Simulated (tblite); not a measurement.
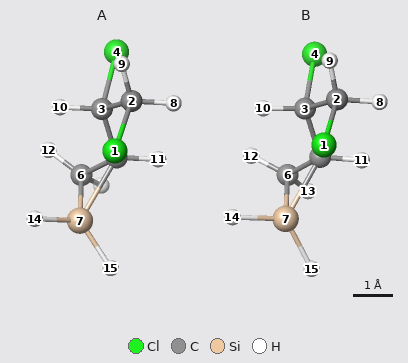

Two geometries of C₄H₈Cl₂Si, drawn at one scale. One is the start of a relaxation, the other its converged end. A ball-and-stick model, seen from a free direction.

Method: GFN2-xTB geometry optimisation, gas phase in tblite 0.8.0. 

**Which geometry has the lower energy?**

Structure A is the relaxed one. The atom that moves furthest after the best rigid fit is an H atom (0.33 Å). Largest moves by element: H 0.33 Å, Cl 0.26 Å, C 0.08 Å, Si 0.07 Å. Some distances before and after: C–Si 1.848 → 1.900 Å, H–Si 1.489 → 1.449 Å, C–C 1.517 → 1.488 Å, C–C 1.508 → 1.536 Å. Among the angles between lasting bonds that change: C–Si–H 108.3° → 118.7°, C–Si–H 108.1° → 117.8°, Si–C–H 114.5° → 121.3°. Over 75 geometry steps the energy falls by 35.4 kJ/mol. Cost: 0.97 s on 1 thread of Arm Neoverse N1, on a shared host.
